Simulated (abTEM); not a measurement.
# CaSi₂: tilting the beam through the 011 reflection

CaSi₂ in the trigonal space group P3̄m1, with a = 3.904 Å and c = 4.920 Å. A beam of 300 keV electrons is tilted in steps through the Bragg condition of 011 (1.0 on the axis, a tilt of 3.53 mrad), in a multislice simulation (abTEM) with the atoms at rest. It is also turned 37 mrad off the zone axis [100], so that at the Bragg condition 72 % or more of the intensity stays in the row of reflections through the direct beam and 011.

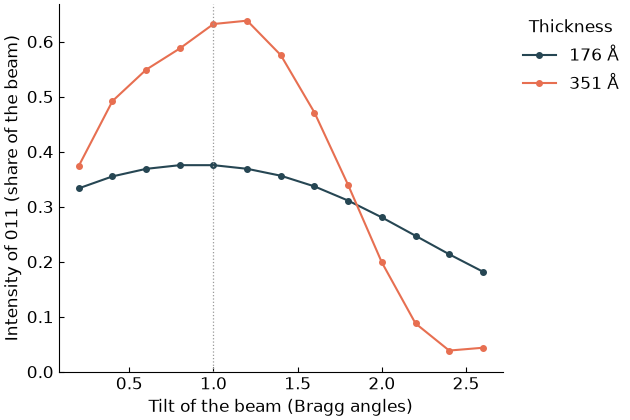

Behind 176 Å the curve is a single broad hump of 38 %. Behind 351 Å the highest value shown is 64 %, at 1.0 and 1.2 Bragg angles. The potential includes the change by bonding. With free atoms alone the curve for 351 Å would differ by up to 2 % of its highest value; such differences let electron diffraction measure bonding. The run says nothing on whether this crystal structure is the stable one.

Cost of the run (abTEM, rocking curves, CaSi2): 53 s of wall time on 1 thread of Intel Xeon at 2.80GHz (Skylake/Cascade Lake), shared host.
